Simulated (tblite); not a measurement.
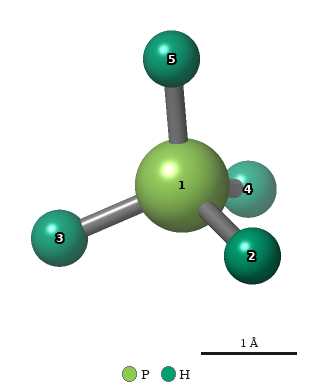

PH$_{4}$ (charge +1), before the relaxation. Style: ball-and-stick. Shown from a free direction.

Computed with tblite 0.8.0, GFN2-xTB geometry optimisation, gas phase.

```xyz
5

P     0.0081   -0.0031   -0.0026
H    -0.7616   -0.8834   -0.8059
H     0.3541   -0.6360    1.2148
H    -0.7651    1.1620    0.2619
H     1.1731    0.3633   -0.6854
```

Question: What does the optimiser find from here?

Answer: The largest move after the best rigid fit is that of H3, 0.045 Å. By element the largest moves are H 0.045 Å, P 0.007 Å. Some distances before and after: P1–H2 1.419 → 1.375 Å, P1–H5 1.399 → 1.375 Å. After 9 geometry steps the energy has fallen by 0.060 eV.

Step by step:

| step | E − E(0), eV |
| --- | --- |
| 0 | 0.0000 |
| 1 | -0.0264 |
| 2 | -0.0580 |
| 3 | -0.0596 |
| 4 | -0.0598 |
| 5 | -0.0598 |
| 6 | -0.0599 |
| 7 | -0.0600 |
| 8 | -0.0600 |
| 9 | -0.0600 |

The structure at the end:

```xyz
5

P     0.0019    0.0008   -0.0037
H    -0.7360   -0.8623   -0.7788
H     0.3355   -0.6170    1.1783
H    -0.7415    1.1266    0.2614
H     1.1487    0.3547   -0.6744
```
